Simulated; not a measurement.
# CH22O11: geometry relaxation (part 1 of 2)

The run: geometry relaxation of CH22O11 (disordered cell, 34 atoms in the cell). Method and program: DFT PBE-D3(BJ), scalar-relativistic, plane waves, PAW, no spin polarisation.

The run did not end well. It belongs to a series of runs on one base structure; here: start relaxed. Figures and captions count atoms from 1; the log counts them from 0 in places.

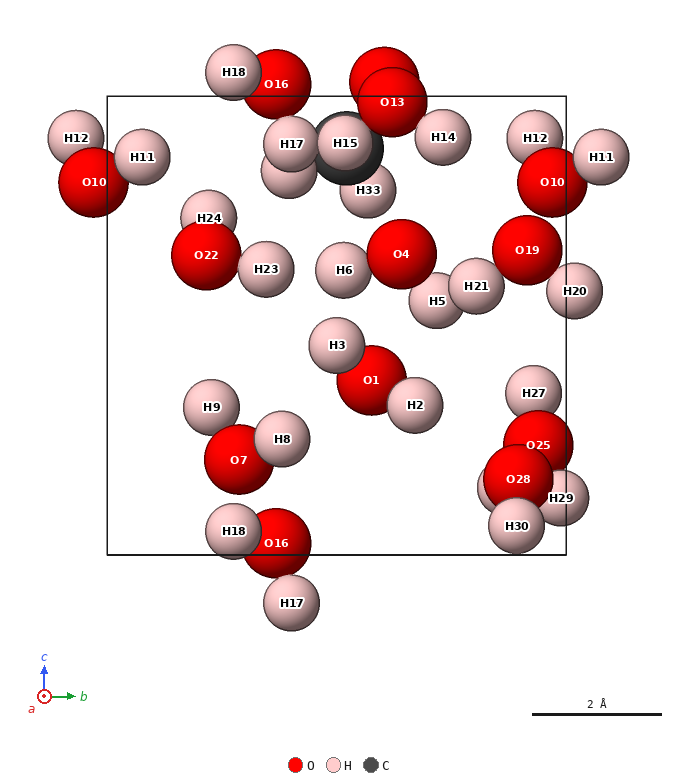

The starting structure (spheres-only view of the cell of the calculation, along the a axis; atoms are numbered from 1 in the order of the input).

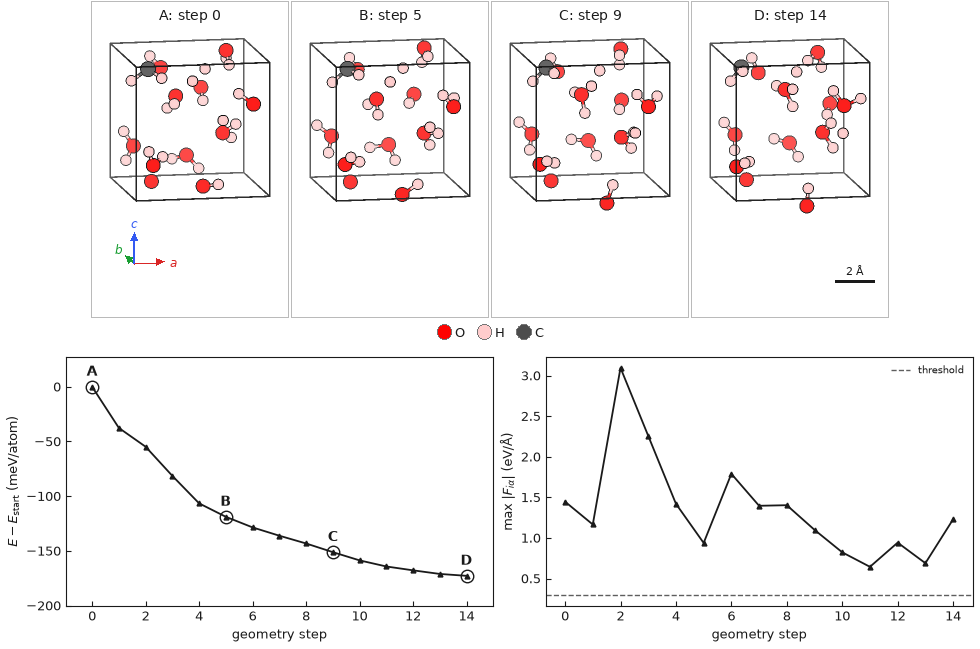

Frames of the relaxation (ball-and-stick view of the cell of the calculation, seen slightly off an axis) above the curves, on which the letters mark them (the first geometry is step 0 here and step 1 in the log).

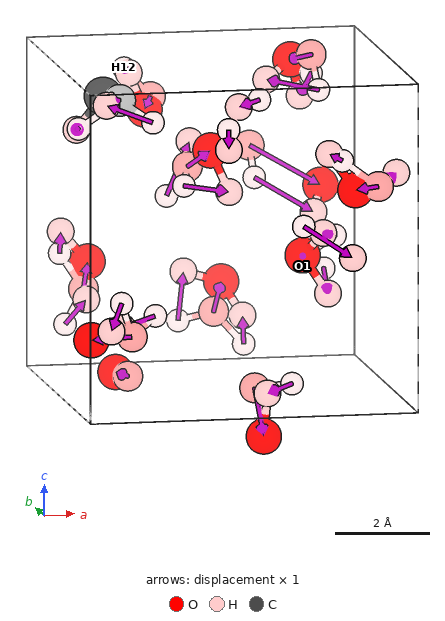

Start (faint) and end (solid) with the displacements as pink arrows, at true length (ball-and-stick view of the cell of the calculation, seen slightly off an axis). The relaxation stopped without meeting its thresholds, so the last structure isn't shown to be converged. Over 14 geometry steps the energy falls by 173 meV per atom. The largest force component goes from 1.4 to 1.2 eV/Å. The atom that moves furthest is O19 (1.74 Å). By element the largest moves are O 1.74 Å, H 1.52 Å, C 0.52 Å. The cell doesn't change. Distances before and after: O19–H21 0.969 → 0.998 Å, C32–H34 1.104 → 1.124 Å, O10–H11 0.969 → 0.987 Å, O10–H12 0.969 → 0.976 Å. Among the angles that change: H17–O16–H18 104.0° → 109.7°, O31–C32–H34 122.2° → 118.9°, H14–O13–H15 104.0° → 101.0°. (Atoms are counted from 1 in the order of the input.)

The input and output of the run follow.

## Input
```yaml
accuracy: low
crystal:
  lattice:
    - [7.120367, 0.0, 0.0]
    - [0.0, 7.120367, 0.0]
    - [0.0, 0.0, 7.120367]
  atoms:
    - { symbol: O, position: [0.7600136, 0.5763336, 0.38043] }
    - { symbol: H, position: [0.8418636, 0.6705079, 0.3262522] }
    - { symbol: H, position: [0.8432087, 0.500323, 0.4566167] }
    - { symbol: O, position: [0.4204101, 0.6416661, 0.6554478] }
    - { symbol: H, position: [0.3716057, 0.718395, 0.5542832] }
    - { symbol: H, position: [0.3853171, 0.5149669, 0.62053] }
    - { symbol: O, position: [0.1834788, 0.2875843, 0.2081187] }
    - { symbol: H, position: [0.2720933, 0.3806485, 0.252728] }
    - { symbol: H, position: [0.1394486, 0.2269834, 0.321663] }
    - { symbol: O, position: [0.3715182, 0.9700083, 0.8119023] }
    - { symbol: H, position: [0.4364307, 1.0760798, 0.8670262] }
    - { symbol: H, position: [0.2834012, 0.9316937, 0.9081876] }
    - { symbol: O, position: [0.7939924, 0.6211493, 0.986905] }
    - { symbol: H, position: [0.8150979, 0.7315511, 0.9102926] }
    - { symbol: H, position: [0.7961038, 0.518377, 0.8978161] }
    - { symbol: O, position: [0.572497, 0.3680368, 1.025533] }
    - { symbol: H, position: [0.5934698, 0.4014919, 0.8953625] }
    - { symbol: H, position: [0.6685207, 0.2752683, 1.0515501] }
    - { symbol: O, position: [0.6624377, 0.9153767, 0.6639952] }
    - { symbol: H, position: [0.6542533, 1.0183936, 0.5755418] }
    - { symbol: H, position: [0.6560129, 0.804264, 0.5857895] }
    - { symbol: O, position: [0.9206029, 0.2159116, 0.6532518] }
    - { symbol: H, position: [0.9450921, 0.346171, 0.622654] }
    - { symbol: H, position: [0.8114192, 0.2210924, 0.7342179] }
    - { symbol: O, position: [0.1614069, 0.939239, 0.238996] }
    - { symbol: H, position: [0.0914285, 0.8674663, 0.1470442] }
    - { symbol: H, position: [0.0868499, 0.9291157, 0.3523195] }
    - { symbol: O, position: [0.550126, 0.895923, 0.165352] }
    - { symbol: H, position: [0.4591733, 0.9883461, 0.1242541] }
    - { symbol: H, position: [0.6409341, 0.8918538, 0.0641552] }
    - { symbol: O, position: [0.2314065, 0.6039118, 1.0308774] }
    - { symbol: C, position: [0.1905752, 0.5217837, 0.8861345] }
    - { symbol: H, position: [0.0739734, 0.5680682, 0.7950767] }
    - { symbol: H, position: [0.267852, 0.396401, 0.8377896] }
basis:
  ecutwfc: 420.0
kpoints:
  mp_grid: { grid: [1, 1, 1] }
hamiltonian:
  xc: pbe
  dispersion: d3bj
scf:
  occupations: { method: fermi_dirac, width: 0.05 }
  lower_state_search: "off"
relax:
  f_tol: 0.3
  max_steps: 15
  adjacent_minimum: "off"
```

Launch command:
```bash
dft run input.yaml --threads 1 --pin off --max-ram 3072MiB --backend cpu --events-out ev --progress --plain --runs-dir out
```

## Log
```
Engine: dft, x86_64-unknown-linux-gnu
Pseudopotentials: kind: paw
Pseudopotential: O, paw, valence charge 6, recommended cutoff 420 eV (normal), O.paw
Pseudopotential: H, paw, valence charge 1, recommended cutoff 420 eV (normal), H.paw
Pseudopotential: C, paw, valence charge 4, recommended cutoff 420 eV (normal), C.paw
Functional definition: PBE
  parameter kappa = 0.804
  parameter beta = 0.06672455060314922
  exchange = pbe_x(kappa = kappa, mu = beta*pi^2/3)
  correlation = pbe_c(beta = beta)
Crystal: 34 atoms, lattice volume = 361.000 Å³
Basis set: ecut = 420 eV, 7075 PW (Γ), exchange–correlation on 96×96×96 points (8 copies of the dense FFT grid, shifted against one another)
Bands: 80, of which v1, the nominal top of the filled ones, is band 46 counted from 1 (45 counted from 0)
Symmetry: 1 space group operations
Space group: P1 (ITA 1), of the structure as read, at distance tolerance 7.1e-5 Å
k-points: 1
Non-local potential: O, projectors of the file, l = 0: 2, l = 1: 2, l = 2: 1
Non-local potential: H, projectors of the file, l = 0: 2, l = 1: 1
Non-local potential: C, projectors of the file, l = 0: 2, l = 1: 2, l = 2: 1
PAW form: soft (Blöchl's): semilocal exchange-correlation on the pseudo side does not see the compensation charge
PAW one-centre angular grid: O, 110 points (default); XC on 64 Gauss nodes
PAW one-centre angular grid: H, 110 points (default); XC on 64 Gauss nodes
PAW one-centre angular grid: C, 110 points (default); XC on 64 Gauss nodes
Initial density: superposition of atomic densities (neutral atoms: chi_scale 0, normalization atom), corrected by the library's trained network
Initial wavefunctions: pseudopotential atomic-orbital guess
Functional: x = pbe(κ = 0.804, μ = 0.2195149727645171), c = pbe(β = 0.06672455060314922)
SCF iter   1: F=—  HF=-6840.529562 eV  |F-HF|=—  |Δ(HF+E_count)|=         —  Δρ=4.46e-3  dr2=7.48e-2  ethr=1.77e-3  ⟨swp⟩=6.0  Hψ=368  notcnv=0  defer=9
preconditioner: auto → Resta (q_TF=auto, 2.172 Å⁻¹)  ε∞=2.2  [insulator: Δε(μ)=3.029 eV  Ē_g=16.955 eV  σ=0.050 eV  W_gap=1.00  n_scr=80 (ndim 8)  ℏωp=18.7 eV  f_vac=0.257  D(μ)=0.00/eV (n_scr^D=0)  ε∞_Penn≈2.2]
SCF iter   2: F=—  HF=-6840.500865 eV  |F-HF|=—  |Δ(HF+E_count)|=   2.87e-2  Δρ=2.39e-3  dr2=1.75e-2  ethr=8.13e-5  ⟨swp⟩=2.0  Hψ=120  notcnv=0  defer=29
SCF iter   3: F=—  HF=-6840.496012 eV  |F-HF|=—  |Δ(HF+E_count)|=   4.85e-3  Δρ=9.26e-4  dr2=4.79e-3  ethr=1.91e-5  ⟨swp⟩=2.0  Hψ=102  notcnv=0  defer=29
SCF iter   4: F=—  HF=-6840.494516 eV  |F-HF|=—  |Δ(HF+E_count)|=   1.50e-3  Δρ=4.12e-4  dr2=6.10e-4  ethr=5.21e-6  ⟨swp⟩=2.0  Hψ=101  notcnv=0  defer=29
SCF iter   5: F=—  HF=-6840.494514 eV  |F-HF|=—  |Δ(HF+E_count)|=   1.43e-6  Δρ=2.86e-4  dr2=2.58e-4  ethr=6.63e-7  ⟨swp⟩=2.0  Hψ=96  notcnv=0  defer=29
SCF iter   6: F=-6840.494482 eV  HF=-6840.494485 eV  |F-HF|=2.90e-6  |Δ(HF+E_count)|=   2.94e-5  Δρ=7.08e-5  dr2=1.77e-5  ethr=1.09e-7  ⟨swp⟩=3.0  Hψ=242  notcnv=0
SCF 1 converged in 6 iterations: F = -6840.494482 eV  dr2 = 1.77e-5
  greatest PAW one-centre occupation: 0.879 electrons in one spin orbital (limit 2), on the O atom at site 30 (counted from 0), in its partial waves of l = 0
relax step   1: F+E_penalty+E_count = -6840.49448195 eV  Δ(F+E_penalty+E_count) = +0.000e0 eV  max|allowed force component| = 1.447e0 eV/Å  Δτ_max = 0.0000 Å  (6 SCF iters, dr2 threshold 1.00e-4 eV, accepted)
Initial density: handed on by an earlier stage of this run
Initial wavefunctions: those handed on with the density
iter 1 solved again at ethr=8.25e-4 eV; its pass at ethr=3.10e-3 eV (dr2=7.59e-1 eV) is discarded
SCF iter   1: F=—  HF=-6841.866067 eV  |F-HF|=—  |Δ(HF+E_count)|=         —  Δρ=2.64e-2  dr2=7.59e-1  ethr=8.25e-4  ⟨swp⟩=1.0  Hψ=339  notcnv=0  defer=29
preconditioner: auto → Resta (q_TF=auto, 2.172 Å⁻¹)  ε∞=2.2  [insulator: Δε(μ)=3.064 eV  Ē_g=16.896 eV  σ=0.050 eV  W_gap=1.00  n_scr=80 (ndim 8)  ℏωp=18.7 eV  f_vac=0.258  D(μ)=0.00/eV (n_scr^D=0)  ε∞_Penn≈2.2]
SCF iter   2: F=—  HF=-6841.776539 eV  |F-HF|=—  |Δ(HF+E_count)|=   8.95e-2  Δρ=1.29e-2  dr2=1.60e-1  ethr=8.25e-4  ⟨swp⟩=2.0  Hψ=88  notcnv=0  defer=29
SCF iter   3: F=—  HF=-6841.781566 eV  |F-HF|=—  |Δ(HF+E_count)|=   5.03e-3  Δρ=3.70e-3  dr2=3.75e-2  ethr=1.74e-4  ⟨swp⟩=2.0  Hψ=102  notcnv=0  defer=29
SCF iter   4: F=—  HF=-6841.773861 eV  |F-HF|=—  |Δ(HF+E_count)|=   7.70e-3  Δρ=8.85e-4  dr2=1.84e-3  ethr=4.08e-5  ⟨swp⟩=2.0  Hψ=140  notcnv=0  defer=29
SCF iter   5: F=—  HF=-6841.774108 eV  |F-HF|=—  |Δ(HF+E_count)|=   2.47e-4  Δρ=4.12e-4  dr2=5.35e-4  ethr=2.00e-6  ⟨swp⟩=2.0  Hψ=97  notcnv=0  defer=29
SCF iter   6: F=—  HF=-6841.774057 eV  |F-HF|=—  |Δ(HF+E_count)|=   5.13e-5  Δρ=1.08e-4  dr2=3.47e-5  ethr=1.09e-7  ⟨swp⟩=3.0  Hψ=242  notcnv=0
SCF iter   7: F=-6841.774078 eV  HF=-6841.774079 eV  |F-HF|=3.60e-7  |Δ(HF+E_count)|=   2.20e-5  Δρ=3.05e-5  dr2=3.13e-6  ethr=3.77e-8  ⟨swp⟩=4.0  Hψ=177  notcnv=0
SCF 2 converged in 7 iterations: F = -6841.774078 eV  dr2 = 3.13e-6
  greatest PAW one-centre occupation: 0.880 electrons in one spin orbital (limit 2), on the O atom at site 30 (counted from 0), in its partial waves of l = 0
relax step   2: F+E_penalty+E_count = -6841.77407821 eV  Δ(F+E_penalty+E_count) = -1.280e0 eV  max|allowed force component| = 1.165e0 eV/Å  Δτ_max = 0.1950 Å  (7 SCF iters, dr2 threshold 1.00e-4 eV, accepted)
iter 1 solved again at ethr=9.34e-4 eV; its pass at ethr=3.10e-3 eV (dr2=8.59e-1 eV) is discarded
SCF iter   1: F=—  HF=-6842.464651 eV  |F-HF|=—  |Δ(HF+E_count)|=         —  Δρ=2.75e-2  dr2=8.58e-1  ethr=9.34e-4  ⟨swp⟩=1.0  Hψ=372  notcnv=0  defer=29
preconditioner: auto → Resta (q_TF=auto, 2.172 Å⁻¹)  ε∞=2.2  [insulator: Δε(μ)=3.249 eV  Ē_g=16.787 eV  σ=0.050 eV  W_gap=1.00  n_scr=80 (ndim 8)  ℏωp=18.7 eV  f_vac=0.251  D(μ)=0.00/eV (n_scr^D=0)  ε∞_Penn≈2.2]
SCF iter   2: F=—  HF=-6842.360853 eV  |F-HF|=—  |Δ(HF+E_count)|=   1.04e-1  Δρ=1.32e-2  dr2=1.82e-1  ethr=9.32e-4  ⟨swp⟩=2.0  Hψ=86  notcnv=0  defer=29
SCF iter   3: F=—  HF=-6842.365121 eV  |F-HF|=—  |Δ(HF+E_count)|=   4.27e-3  Δρ=3.75e-3  dr2=3.62e-2  ethr=1.97e-4  ⟨swp⟩=2.0  Hψ=98  notcnv=0  defer=29
SCF iter   4: F=—  HF=-6842.357898 eV  |F-HF|=—  |Δ(HF+E_count)|=   7.22e-3  Δρ=8.85e-4  dr2=2.28e-3  ethr=3.94e-5  ⟨swp⟩=2.0  Hψ=141  notcnv=0  defer=29
SCF iter   5: F=—  HF=-6842.358260 eV  |F-HF|=—  |Δ(HF+E_count)|=   3.62e-4  Δρ=5.73e-4  dr2=1.07e-3  ethr=2.48e-6  ⟨swp⟩=2.0  Hψ=97  notcnv=0  defer=29
SCF iter   6: F=—  HF=-6842.358125 eV  |F-HF|=—  |Δ(HF+E_count)|=   1.35e-4  Δρ=1.55e-4  dr2=6.79e-5  ethr=1.16e-6  ⟨swp⟩=2.0  Hψ=97  notcnv=0  defer=29
SCF iter   7: F=—  HF=-6842.358269 eV  |F-HF|=—  |Δ(HF+E_count)|=   1.44e-4  Δρ=5.88e-5  dr2=1.06e-5  ethr=7.38e-8  ⟨swp⟩=2.0  Hψ=97  notcnv=0  defer=29
[...]
  greatest PAW one-centre occupation: 0.878 electrons in one spin orbital (limit 2), on the O atom at site 30 (counted from 0), in its partial waves of l = 0
relax step   3: F+E_penalty+E_count = -6842.35827210 eV  Δ(F+E_penalty+E_count) = -5.842e-1 eV  max|allowed force component| = 3.095e0 eV/Å  Δτ_max = 0.1950 Å  (10 SCF iters, accepted)
preconditioner: auto → Resta (q_TF=auto, 2.172 Å⁻¹)  ε∞=2.2  [insulator: Δε(μ)=3.539 eV  Ē_g=16.989 eV  σ=0.050 eV  W_gap=1.00  n_scr=80 (ndim 8)  ℏωp=18.7 eV  f_vac=0.246  D(μ)=0.00/eV (n_scr^D=0)  ε∞_Penn≈2.2]
relax step   4: F+E_penalty+E_count = -6843.26397949 eV  Δ(F+E_penalty+E_count) = -9.057e-1 eV  max|allowed force component| = 2.258e0 eV/Å  Δτ_max = 0.2000 Å  (7 SCF iters, dr2 threshold 1.00e-4 eV, accepted)
preconditioner: auto → Resta (q_TF=auto, 2.172 Å⁻¹)  ε∞=2.2  [insulator: Δε(μ)=3.743 eV  Ē_g=17.094 eV  σ=0.050 eV  W_gap=1.00  n_scr=80 (ndim 8)  ℏωp=18.7 eV  f_vac=0.247  D(μ)=0.00/eV (n_scr^D=0)  ε∞_Penn≈2.2]
relax step   5: F+E_penalty+E_count = -6844.11797619 eV  Δ(F+E_penalty+E_count) = -8.540e-1 eV  max|allowed force component| = 1.420e0 eV/Å  Δτ_max = 0.1988 Å  (7 SCF iters, dr2 threshold 1.00e-4 eV, accepted)
preconditioner: auto → Resta (q_TF=auto, 2.172 Å⁻¹)  ε∞=2.2  [insulator: Δε(μ)=3.824 eV  Ē_g=17.143 eV  σ=0.050 eV  W_gap=1.00  n_scr=80 (ndim 8)  ℏωp=18.7 eV  f_vac=0.250  D(μ)=0.00/eV (n_scr^D=0)  ε∞_Penn≈2.2]
relax step   6: F+E_penalty+E_count = -6844.53606573 eV  Δ(F+E_penalty+E_count) = -4.181e-1 eV  max|allowed force component| = 9.381e-1 eV/Å  Δτ_max = 0.2000 Å  (7 SCF iters, dr2 threshold 1.00e-4 eV, accepted)
preconditioner: auto → Resta (q_TF=auto, 2.172 Å⁻¹)  ε∞=2.2  [insulator: Δε(μ)=3.891 eV  Ē_g=17.145 eV  σ=0.050 eV  W_gap=1.00  n_scr=80 (ndim 8)  ℏωp=18.7 eV  f_vac=0.251  D(μ)=0.00/eV (n_scr^D=0)  ε∞_Penn≈2.2]
  greatest PAW one-centre occupation: 0.877 electrons in one spin orbital (limit 2), on the O atom at site 30 (counted from 0), in its partial waves of l = 0
relax step   7: F+E_penalty+E_count = -6844.86531133 eV  Δ(F+E_penalty+E_count) = -3.292e-1 eV  max|allowed force component| = 1.790e0 eV/Å  Δτ_max = 0.1947 Å  (7 SCF iters, dr2 threshold 1.00e-4 eV, accepted)
preconditioner: auto → Resta (q_TF=auto, 2.172 Å⁻¹)  ε∞=2.2  [insulator: Δε(μ)=3.925 eV  Ē_g=17.179 eV  σ=0.050 eV  W_gap=1.00  n_scr=80 (ndim 8)  ℏωp=18.7 eV  f_vac=0.254  D(μ)=0.00/eV (n_scr^D=0)  ε∞_Penn≈2.2]
relax step   8: F+E_penalty+E_count = -6845.12361718 eV  Δ(F+E_penalty+E_count) = -2.583e-1 eV  max|allowed force component| = 1.396e0 eV/Å  Δτ_max = 0.2000 Å  (7 SCF iters, dr2 threshold 1.00e-4 eV, accepted)
preconditioner: auto → Resta (q_TF=auto, 2.172 Å⁻¹)  ε∞=2.2  [insulator: Δε(μ)=3.945 eV  Ē_g=17.168 eV  σ=0.050 eV  W_gap=1.00  n_scr=80 (ndim 8)  ℏωp=18.7 eV  f_vac=0.256  D(μ)=0.00/eV (n_scr^D=0)  ε∞_Penn≈2.2]
relax step   9: F+E_penalty+E_count = -6845.36449312 eV  Δ(F+E_penalty+E_count) = -2.409e-1 eV  max|allowed force component| = 1.403e0 eV/Å  Δτ_max = 0.1942 Å  (7 SCF iters, dr2 threshold 1.00e-4 eV, accepted)
preconditioner: auto → Resta (q_TF=auto, 2.172 Å⁻¹)  ε∞=2.2  [insulator: Δε(μ)=3.959 eV  Ē_g=17.231 eV  σ=0.050 eV  W_gap=1.00  n_scr=80 (ndim 8)  ℏωp=18.7 eV  f_vac=0.266  D(μ)=0.00/eV (n_scr^D=0)  ε∞_Penn≈2.2]
relax step  10: F+E_penalty+E_count = -6845.63415965 eV  Δ(F+E_penalty+E_count) = -2.697e-1 eV  max|allowed force component| = 1.099e0 eV/Å  Δτ_max = 0.2000 Å  (6 SCF iters, dr2 threshold 1.00e-4 eV, accepted)
preconditioner: auto → Resta (q_TF=auto, 2.172 Å⁻¹)  ε∞=2.2  [insulator: Δε(μ)=3.954 eV  Ē_g=17.272 eV  σ=0.050 eV  W_gap=1.00  n_scr=80 (ndim 8)  ℏωp=18.7 eV  f_vac=0.272  D(μ)=0.00/eV (n_scr^D=0)  ε∞_Penn≈2.2]
relax step  11: F+E_penalty+E_count = -6845.88988655 eV  Δ(F+E_penalty+E_count) = -2.557e-1 eV  max|allowed force component| = 8.226e-1 eV/Å  Δτ_max = 0.1947 Å  (7 SCF iters, dr2 threshold 1.00e-4 eV, accepted)
preconditioner: auto → Resta (q_TF=auto, 2.172 Å⁻¹)  ε∞=2.2  [insulator: Δε(μ)=3.934 eV  Ē_g=17.342 eV  σ=0.050 eV  W_gap=1.00  n_scr=80 (ndim 8)  ℏωp=18.7 eV  f_vac=0.283  D(μ)=0.00/eV (n_scr^D=0)  ε∞_Penn≈2.2]
relax step  12: F+E_penalty+E_count = -6846.07951838 eV  Δ(F+E_penalty+E_count) = -1.896e-1 eV  max|allowed force component| = 6.440e-1 eV/Å  Δτ_max = 0.2000 Å  (6 SCF iters, dr2 threshold 1.00e-4 eV, accepted)
preconditioner: auto → Resta (q_TF=auto, 2.172 Å⁻¹)  ε∞=2.2  [insulator: Δε(μ)=3.920 eV  Ē_g=17.334 eV  σ=0.050 eV  W_gap=1.00  n_scr=80 (ndim 8)  ℏωp=18.7 eV  f_vac=0.284  D(μ)=0.00/eV (n_scr^D=0)  ε∞_Penn≈2.2]
relax step  13: F+E_penalty+E_count = -6846.19957600 eV  Δ(F+E_penalty+E_count) = -1.201e-1 eV  max|allowed force component| = 9.419e-1 eV/Å  Δτ_max = 0.1944 Å  (7 SCF iters, dr2 threshold 1.00e-4 eV, accepted)
preconditioner: auto → Resta (q_TF=auto, 2.172 Å⁻¹)  ε∞=2.2  [insulator: Δε(μ)=3.937 eV  Ē_g=17.371 eV  σ=0.050 eV  W_gap=1.00  n_scr=80 (ndim 8)  ℏωp=18.7 eV  f_vac=0.287  D(μ)=0.00/eV (n_scr^D=0)  ε∞_Penn≈2.2]
  greatest PAW one-centre occupation: 0.876 electrons in one spin orbital (limit 2), on the O atom at site 30 (counted from 0), in its partial waves of l = 0
```

The PBE-D3(BJ) relaxation behind this (34 atoms in its input) lasted 20 s of wall time on one thread of Intel Xeon 6975P-C (Granite Rapids), with a peak memory of 0.46 GiB. The host was shared, so the time is rough. The program was a development build.
